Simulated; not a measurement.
Single-point calculation, with input and output: Fe3Co

System: Fe3Co (Fm-3m, 4 atoms in the cell).
Method: DFT PBE, scalar-relativistic, plane waves, PAW, spin-polarised.

The structure was made by swapping elements on the sites of another compound; it need not be a known phase. It belongs to a series of runs on one base structure; here: BiF3 (D0_3) type (Fm-3m, No. 225). Figures and captions count atoms from 1; the log counts them from 0 in places.

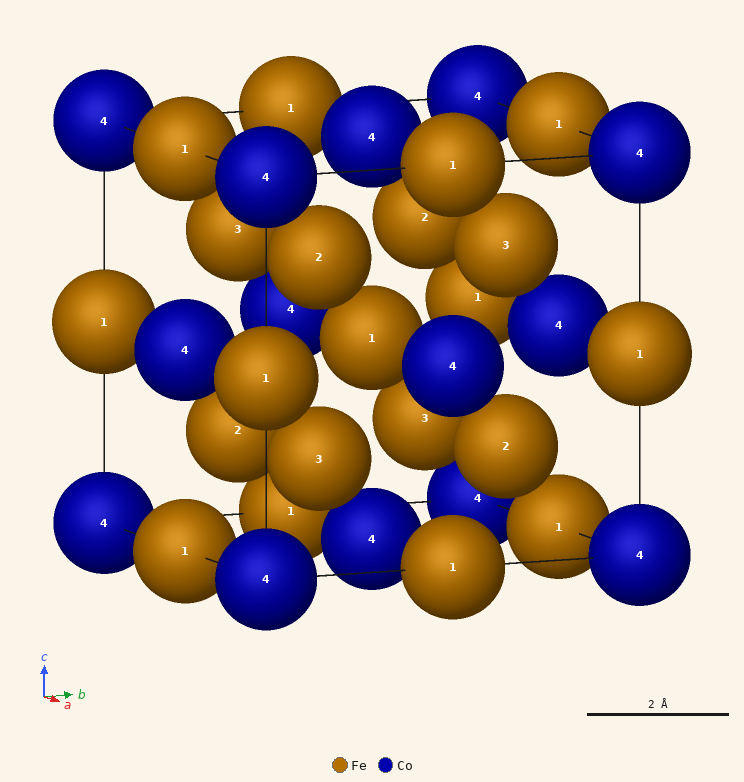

**Figure 1.** The input geometry (spheres-only view of the cell 4 times as large as that of the calculation, set on its symmetry axes, seen slightly off an axis; atoms are numbered from 1 in the order of the input).

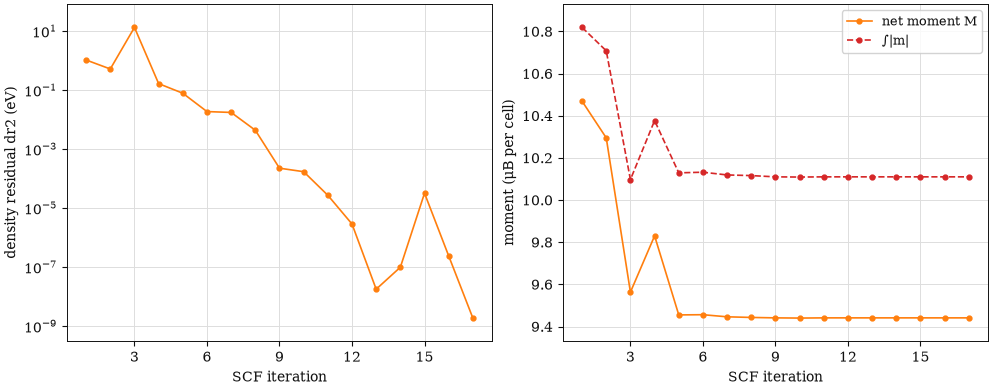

**Figure 2.** Convergence of the self-consistent field: density residual dr2 and magnetic moment against the SCF iteration. The residual falls unevenly and jumps up by a factor of two or more 3 times on the way down. The net moment goes from 10.5 to 9.4 μB per cell.

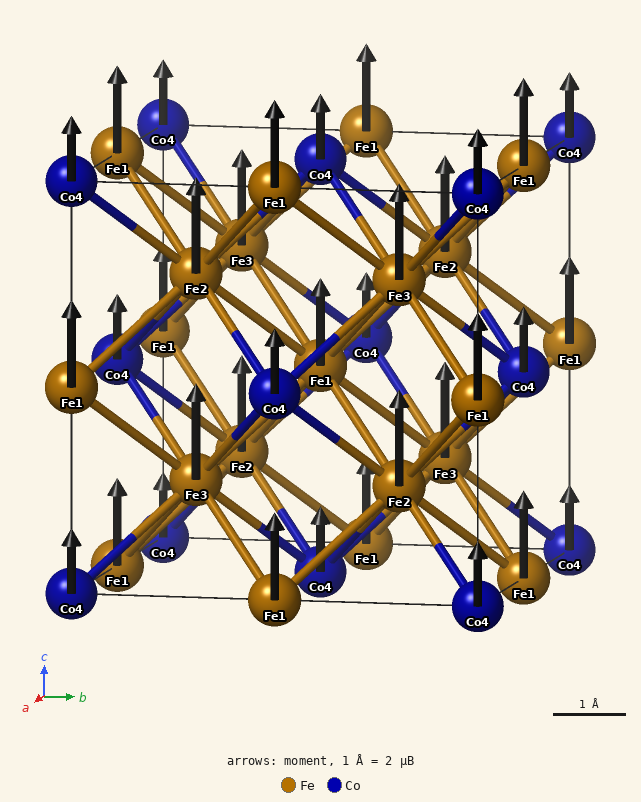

**Figure 3.** Magnetic moments of the sites as black arrows (ball-and-stick view of the cell 4 times as large as that of the calculation, set on its symmetry axes, seen slightly off an axis; atoms are numbered from 1 in the order of the input); small moments hardly show. The run is collinear, so the axis drawn is arbitrary. Site moments: Fe2, Fe3 (2.71 μB); Fe1 (2.47 μB); Co4 (1.84 μB). They are counted near the atoms and needn't add up to the moment of the cell.

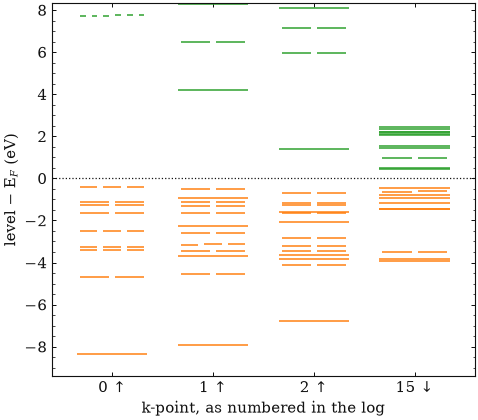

**Figure 4.** Kohn–Sham levels near the Fermi level (dotted) at the few k-points that the log prints; levels within 0.02 eV of each other stand side by side. The system is metallic on the full mesh.

These pictures come from the run below.

Input file
```yaml
crystal:
  lattice:
    - [0.0, 2.9039827225, 2.9039827225]
    - [2.9039827225, 0.0, 2.9039827225]
    - [2.9039827225, 2.9039827225, 0.0]
  atoms:
    - { symbol: Fe, position: [0.5, 0.5, 0.5], spin: 4.0 }
    - { symbol: Fe, position: [0.25, 0.25, 0.25], spin: 4.0 }
    - { symbol: Fe, position: [0.75, 0.75, 0.75], spin: 4.0 }
    - { symbol: Co, position: [0.0, 0.0, 0.0], spin: 3.0 }
basis:
  ecutwfc: 420
kpoints:
  mp_grid: { grid: [6, 6, 6] }
hamiltonian:
  xc: pbe
scf:
  occupations: { method: gaussian, width: 0.1 }
  lower_state_search: "off"
output:
  forces: true
  stress: true
  eigenvalues: true
  populations: true
magnetization:
  spin_polarized: true
```

Command:
```bash
dft run input.yaml --threads 1 --pin off --max-ram 2560MiB --backend cpu --events-out ev --progress --plain --runs-dir out
```

What the program printed
```
Engine: dft, x86_64-unknown-linux-gnu
Pseudopotentials: kind: paw
Pseudopotential: Fe, paw, valence charge 16, recommended cutoff 420 eV (normal), Fe.paw
Pseudopotential: Co, paw, valence charge 17, recommended cutoff 420 eV (normal), Co.paw
Functional definition: PBE
  parameter kappa = 0.804
  parameter beta = 0.06672455060314922
  exchange = pbe_x(kappa = kappa, mu = beta*pi^2/3)
  correlation = pbe_c(beta = beta)
Crystal: 4 atoms, lattice volume = 48.979 Å³
Basis set: ecut = 420 eV, 941 PW (Γ), exchange–correlation on 60×60×60 points (8 copies of the dense FFT grid, shifted against one another)
Bands: 48, of which v1, the nominal top of the filled ones, is band 33 counted from 1 (32 counted from 0)
Symmetry: 48 space group operations
Space group: Fm-3m (ITA 225), of the structure as read, at distance tolerance 3.7e-5 Å
Magnetic group: BNS 225.116 (UNI 1618), of the structure as read, at distance tolerance 3.7e-5 Å
k-points: 16 of 216
Non-local potential: Fe, projectors of the file, l = 0: 3, l = 1: 2, l = 2: 3, l = 3: 1
Non-local potential: Co, projectors of the file, l = 0: 3, l = 1: 2, l = 2: 3, l = 3: 1
PAW form: soft (Blöchl's): semilocal exchange-correlation on the pseudo side does not see the compensation charge
PAW one-centre angular grid: Fe, 590 points (default); XC on 64 Gauss nodes
PAW one-centre angular grid: Co, 590 points (default); XC on 64 Gauss nodes
Initial density: superposition of atomic densities (chi_scale 0.1, normalization cell)
Starting moments: Σ|m| = 15 μB on 4 of 4 sites
Initial wavefunctions: pseudopotential atomic-orbital guess
Functional: x = pbe(κ = 0.804, μ = 0.2195149727645171), c = pbe(β = 0.06672455060314922)
iter 1 solved again at ethr=1.58e-3 eV; its pass at ethr=3.10e-3 eV (dr2=1.02e0 eV) is discarded
SCF iter   1: F=—  HF=-18566.696550 eV  |F-HF|=—  |Δ(HF+E_count)|=         —  Δρ=1.04e-1 (↑1.04e-1 ↓7.43e-2)  dr2=1.03e0  dr2_m=3.35e0  M=10.469 μB ∫|m|=10.819 μB  β_m=0.30  ethr=1.58e-3  ⟨swp⟩=1.2  Hψ=6937  notcnv=0
Mixer restart at iter 1: flushing history
preconditioner: auto → Kerker (q_TF=auto, 2.860 Å⁻¹)  [metal: Δε(μ)=0.054 eV  Ē_g=9.823 eV  σ=0.100 eV  W_gap=0.29  n_scr=14 (ndim 8)  ℏωp=30.5 eV  f_vac=0.000  D(μ)=2.48/eV (n_scr^D=14)]
spin=Collinear: Kerker preconditioning applied to the charge; magnetization (m = ρ↑ − ρ↓) channel mixes plain (no charge-response kernel on spin).
spin-set hold released at iteration 1 (the charge has settled, or the pull on large starting moments outlasts its swing): the magnetisation degrees of freedom join the quasi-Newton model from the next iteration; the mixer history was flushed
SCF iter   2: F=—  HF=-18567.093428 eV  |F-HF|=—  |Δ(HF+E_count)|=   3.97e-1  Δρ=7.27e-2 (↑7.27e-2 ↓5.59e-2)  dr2=5.11e-1  dr2_m=1.71e0  M=10.295 μB ∫|m|=10.708 μB  β_m=0.56  ethr=1.58e-3  ⟨swp⟩=2.2  Hψ=2032  notcnv=0
SCF iter   3: F=—  HF=-18568.188297 eV  |F-HF|=—  |Δ(HF+E_count)|=    1.09e0  Δρ=1.43e-1 (↑5.53e-2 ↓1.43e-1)  dr2=1.31e1  dr2_m=1.97e0  M=9.563 μB ∫|m|=10.097 μB  β_m=0.30  ethr=7.86e-4  ⟨swp⟩=3.1  Hψ=3415  notcnv=0  defer=48  recentre
SCF iter   4: F=—  HF=-18567.569692 eV  |F-HF|=—  |Δ(HF+E_count)|=   6.19e-1  Δρ=3.21e-2 (↑3.21e-2 ↓2.34e-2)  dr2=1.63e-1  dr2_m=2.95e-1  M=9.830 μB ∫|m|=10.377 μB  β_m=0.39  ethr=7.86e-4  ⟨swp⟩=2.9  Hψ=3099  notcnv=0  defer=163
SCF iter   5: F=—  HF=-18567.683356 eV  |F-HF|=—  |Δ(HF+E_count)|=   1.14e-1  Δρ=8.56e-3 (↑7.05e-3 ↓8.56e-3)  dr2=7.70e-2  dr2_m=3.23e-3  M=9.455 μB ∫|m|=10.129 μB  β_m=0.40  ethr=2.50e-4  ⟨swp⟩=2.0  Hψ=2178  notcnv=0  defer=165
SCF iter   6: F=—  HF=-18567.681527 eV  |F-HF|=—  |Δ(HF+E_count)|=   1.83e-3  Δρ=6.22e-3 (↑2.22e-3 ↓6.22e-3)  dr2=1.84e-2  dr2_m=5.11e-3  M=9.456 μB ∫|m|=10.132 μB  β_m=0.57  ethr=1.18e-4  ⟨swp⟩=2.0  Hψ=1661  notcnv=0  defer=165
SCF iter   7: F=—  HF=-18567.682490 eV  |F-HF|=—  |Δ(HF+E_count)|=   9.63e-4  Δρ=4.91e-3 (↑1.97e-3 ↓4.91e-3)  dr2=1.72e-2  dr2_m=2.45e-3  M=9.446 μB ∫|m|=10.119 μB  β_m=0.74  ethr=2.82e-5  ⟨swp⟩=1.9  Hψ=1722  notcnv=0  defer=165
SCF iter   8: F=—  HF=-18567.682248 eV  |F-HF|=—  |Δ(HF+E_count)|=   2.42e-4  Δρ=2.43e-3 (↑9.39e-4 ↓2.43e-3)  dr2=4.29e-3  dr2_m=4.13e-4  M=9.443 μB ∫|m|=10.116 μB  β_m=0.87  ethr=2.65e-5  ⟨swp⟩=1.0  Hψ=1370  notcnv=0  defer=165
SCF iter   9: F=—  HF=-18567.682051 eV  |F-HF|=—  |Δ(HF+E_count)|=   1.97e-4  Δρ=5.51e-4 (↑2.17e-4 ↓5.51e-4)  dr2=2.22e-4  dr2_m=1.94e-5  M=9.441 μB ∫|m|=10.110 μB  β_m=0.86  ethr=6.61e-6  ⟨swp⟩=1.0  Hψ=1396  notcnv=0  defer=165
SCF iter  10: F=—  HF=-18567.682053 eV  |F-HF|=—  |Δ(HF+E_count)|=   2.53e-6  Δρ=5.26e-4 (↑1.14e-4 ↓5.26e-4)  dr2=1.69e-4  dr2_m=2.01e-5  M=9.440 μB ∫|m|=10.109 μB  β_m=0.93  ethr=3.41e-7  ⟨swp⟩=1.6  Hψ=1455  notcnv=0  defer=165
SCF iter  11: F=—  HF=-18567.682047 eV  |F-HF|=—  |Δ(HF+E_count)|=   6.31e-6  Δρ=2.08e-4 (↑6.79e-5 ↓2.08e-4)  dr2=2.68e-5  dr2_m=2.78e-6  M=9.441 μB ∫|m|=10.110 μB  β_m=0.96  ethr=2.59e-7  ⟨swp⟩=1.0  Hψ=1382  notcnv=0  defer=165
SCF iter  12: F=—  HF=-18567.682044 eV  |F-HF|=—  |Δ(HF+E_count)|=   3.00e-6  Δρ=6.86e-5 (↑1.50e-5 ↓6.86e-5)  dr2=2.85e-6  dr2_m=3.69e-7  M=9.441 μB ∫|m|=10.110 μB  β_m=0.98  ethr=4.12e-8  ⟨swp⟩=1.0  Hψ=1398  notcnv=0  defer=165
iter 13 met the thresholds in force, and the SCF goes on: an eigenvalue changes by 0.53 meV, over its tolerance of 0.50 meV (output.eigenvalues, Limitations)
SCF iter  13: F=-18567.682044 eV  HF=-18567.682044 eV  |F-HF|=1.72e-8  |Δ(HF+E_count)|=   1.29e-7  Δρ=4.42e-6 (↑3.35e-6 ↓4.42e-6)  dr2=1.76e-8  dr2_m=1.04e-9  M=9.441 μB ∫|m|=10.110 μB  β_m=0.92  ethr=1.54e-10  ⟨swp⟩=7.8  Hψ=6836  notcnv=0
iter 14 met the thresholds in force, and the SCF goes on: an eigenvalue changes by 1.74 meV, over its tolerance of 0.50 meV (output.eigenvalues, Limitations)
SCF iter  14: F=-18567.682044 eV  HF=-18567.682044 eV  |F-HF|=9.01e-8  |Δ(HF+E_count)|=   2.63e-9  Δρ=1.22e-5 (↑3.16e-6 ↓1.22e-5)  dr2=9.77e-8  dr2_m=9.88e-9  M=9.441 μB ∫|m|=10.110 μB  β_m=1.00  ethr=2.71e-11  ⟨swp⟩=1.7  Hψ=4113  notcnv=0
Mixer restart at iter 14: flushing history
SCF iter  15: F=-18567.682016 eV  HF=-18567.682045 eV  |F-HF|=2.90e-5  |Δ(HF+E_count)|=   1.52e-6  Δρ=2.11e-4 (↑5.85e-5 ↓2.11e-4)  dr2=3.15e-5  dr2_m=2.72e-6  M=9.441 μB ∫|m|=10.110 μB  β_m=1.00  ethr=2.71e-11  ⟨swp⟩=3.0  Hψ=2905  notcnv=0  κ⁻¹=1.0e0(r=1)
SCF iter  16: F=-18567.682043 eV  HF=-18567.682044 eV  |F-HF|=2.27e-7  |Δ(HF+E_count)|=   1.51e-6  Δρ=1.49e-5 (↑6.49e-6 ↓1.49e-5)  dr2=2.36e-7  dr2_m=8.87e-9  M=9.441 μB ∫|m|=10.110 μB  β_m=1.00  ethr=2.71e-11  ⟨swp⟩=3.0  Hψ=2892  notcnv=0  κ⁻¹=1.9e-3(r=2)
SCF iter  17: F=-18567.682044 eV  HF=-18567.682044 eV  |F-HF|=1.57e-9  |Δ(HF+E_count)|=   1.30e-8  Δρ=1.68e-6 (↑2.65e-7 ↓1.68e-6)  dr2=1.85e-9  dr2_m=2.31e-10  M=9.441 μB ∫|m|=10.110 μB  ethr=2.71e-11  ⟨swp⟩=3.0  Hψ=3613  notcnv=0
SCF 1 converged in 17 iterations: F = -18567.682044 eV  dr2 = 1.85e-9
  greatest PAW one-centre occupation: 1.002 electrons in one spin orbital (limit 2), on the Fe atom at site 0 (counted from 0), in its partial waves of l = 1
SCF converged after 17 iterations
an eigenvalue changed by more than its tolerance at an iteration that met the thresholds in force, so the SCF went on 2 times, its first undamped step at iteration 14: the last check found none over its tolerance
Magnetization: 9.4407 μB (37.2204 up, 27.7796 down)
Absolute magnetization: 10.1108 μB (∫|ρ↑−ρ↓|, with the PAW one-centre terms)
Spin contamination: 0.2117 ħ² per cell (⟨S²⟩ above its minimum at these occupations)
Per-site moments (μB) at R_I (Å): [(2.465546911319911, 1.0374056590573897), (2.7090128116472325, 1.0374056590573897), (2.7090128116472316, 1.0374056590573897), (1.840751131878465, 1.0374056590573897)]
Free energy (F): -18567.682044 eV
Harris-Foulkes:  -18567.682044 eV  (|F-HF|=1.57e-9)
Internal energy: -18567.676572 eV  (E = F + TS)
E sigma→0 (E₀):  -18567.679308 eV
Entropy (-TS):   -0.005472 eV (-1.368 meV/atom)
Fermi energy:    16.872121 eV
--- Per-component energies (eV) ---
  E_band       = -990.552422
  E_kinetic    = 1494.302610
  E_local      = -9480.164692  (includes V_loc(G=0)·N_el)
  E_nonlocal   = 1115.577037
  E_hartree    = 3962.030450
  E_xc         = -508.878183
  E_vxc        = -655.416498  (∫ρ·V_xc dr)
  E_paw        = -5616.865389  (= ΣΔE_a)
  E_vpaw       = -1388.912481  (= ΣTr[D̂ρ^β])
  E_aug_tail   = 0.002161  (compensation charges beyond the density's cutoff)
  E_ewald      = -9533.680565
  E_smearing   = -0.005472  (= −TS)
  E_closure    = -0.000000  (closes the sum)
  Σ components = -18567.682044   (vs F -18567.682044, Δ=0.00e0)
--- Forces (eV/Å), atoms counted from 1 ---
  atom   1  Fe     0.00000000    -0.00000000     0.00000000
  atom   2  Fe    -0.00000000     0.00000000    -0.00000000
  atom   3  Fe     0.00000000    -0.00000000     0.00000000
  atom   4  Co    -0.00000000     0.00000000     0.00000000
  max |Σ_I F_I| component: 2.31e-18 eV/Å
--- Stress (GPa, compression-positive) ---
       -9.848161      -0.000000       0.000000
       -0.000000      -9.848161      -0.000000
        0.000000       0.000000      -9.848161
  P = ⅓ Tr σ = -9.8482 GPa (-98.482 kbar)
--- Band table (eV; the first three rows and the last of 32) ---
  k-point 0 ↑: bands = ["-79.3088", "-71.5439", "-71.5305", "-71.0646", "-42.5562", "-42.5562", "-42.5562", "-37.5915", "-37.5915", "-37.5915", "-37.5667", "-37.5667", "-37.5667", "-37.1017", "-37.1017", "-37.1017", "8.5409", "12.1684", "12.1684", "13.4678", "13.4678", "13.4678", "13.6328", "13.6328", "13.6328", "14.3732", "14.3732", "14.3732", "15.2317", "15.2317", "15.5860", "15.5860", "15.7689", "15.7689", "16.4648", "16.4648", "16.4648", "24.6064", "24.6064", "24.6064", "24.6241", "24.6241", "24.6241", "25.9189", "25.9189", "25.9189", "26.0788", "26.4475"]
  k-point 1 ↑: bands = ["-79.3088", "-71.5427", "-71.5312", "-71.0650", "-42.5563", "-42.5563", "-42.5562", "-37.5958", "-37.5917", "-37.5917", "-37.5678", "-37.5678", "-37.5615", "-37.1034", "-37.1005", "-37.1005", "8.9439", "12.3277", "12.3277", "13.1738", "13.3976", "13.3976", "13.7257", "13.7283", "13.7283", "14.2970", "14.2970", "14.6000", "15.2146", "15.2146", "15.5797", "15.5797", "15.7392", "15.7392", "15.9423", "16.3846", "16.3846", "21.0907", "23.3584", "23.3584", "25.1655", "25.1956", "25.1956", "25.7640", "26.5157", "26.5157", "27.4495", "29.5297"]
  k-point 2 ↑: bands = ["-79.3087", "-71.5397", "-71.5332", "-71.0660", "-42.5564", "-42.5564", "-42.5563", "-37.5930", "-37.5919", "-37.5919", "-37.5699", "-37.5699", "-37.5634", "-37.1057", "-37.0981", "-37.0981", "10.0758", "12.7519", "12.7519", "13.0490", "13.2059", "13.4414", "13.4414", "13.6744", "13.6744", "14.0439", "14.0439", "14.7772", "15.2238", "15.2238", "15.2885", "15.5882", "15.5882", "15.6920", "15.6920", "16.1939", "16.1939", "18.2834", "22.8507", "22.8507", "24.0116", "24.0116", "24.9845", "25.4956", "28.9307", "28.9307", "29.9267", "34.4876"]
  k-point 15 ↓: bands = ["-77.0262", "-68.3574", "-68.3553", "-68.1736", "-40.3319", "-40.3316", "-40.3310", "-34.5583", "-34.5311", "-34.4978", "-34.4763", "-34.4399", "-34.4375", "-34.2716", "-34.2423", "-34.2318", "12.9483", "13.0439", "13.3608", "13.3688", "15.4125", "15.4380", "15.7099", "15.9532", "16.0911", "16.2332", "16.2511", "16.3943", "17.3091", "17.3698", "17.8227", "17.8349", "18.3150", "18.4058", "18.9228", "18.9738", "19.0587", "19.0976", "19.1965", "19.3214", "25.8660", "25.9639", "29.2310", "29.3768", "33.5178", "33.7187", "34.2628", "34.4082"]
--- Löwdin populations: 4 sites ---
  site symbol       q [e]    m [muB]
     0     Fe     15.8257     2.5050
     1     Fe     15.7478     2.7457
     2     Fe     15.7478     2.7457
     3     Co     16.7411     1.8070
  spilling = 0.014425 (of n_electrons = 65.000000)
```

File populations.tsv
```
# site	symbol	l	j	q_up	q_dn
# orbitals = lowdin
# n_electrons = 65.000000
# spilling = 0.014425
0	Fe	0_3S	-	0.993997	0.994273
0	Fe	0_4S	-	0.445516	0.491412
0	Fe	1_3P	-	2.998647	2.997978
0	Fe	2_3D	-	4.727166	2.176677
1	Fe	0_3S	-	0.994152	0.994587
1	Fe	0_4S	-	0.455163	0.497777
1	Fe	1_3P	-	2.998690	2.998493
1	Fe	2_3D	-	4.798739	2.010188
2	Fe	0_3S	-	0.994152	0.994587
2	Fe	0_4S	-	0.455163	0.497777
2	Fe	1_3P	-	2.998690	2.998493
2	Fe	2_3D	-	4.798739	2.010188
3	Co	0_3S	-	0.994428	0.994562
3	Co	0_4S	-	0.451951	0.508634
3	Co	1_3P	-	2.998889	2.998641
3	Co	2_3D	-	4.828807	2.965222
```

Results in brief

| quantity | value |
| --- | --- |
| outcome | converged |
| space group (tolerance 0.01 Å) | Fm-3m (225) |
| electrons treated | 65 |
| free energy | −18567.6820 eV |
| Fermi energy | 16.872 eV |
| gap on the k-point mesh | none (metallic) |
| net moment of the cell | 9.44 μB |
| integrated absolute moment | 10.11 μB |
| pressure | −9.85 GPa |
| largest force (length of the vector) | under 0.001 eV/Å |
| hardware | 1 thread of Intel Xeon (Granite Rapids), 192 GiB of memory available, shared host |
| wall time | 4.2 s |
| peak memory | 0.4 GiB |

Notes

The cell is under a tension of 9.8 GPa at this level, so it is not at its equilibrium volume.
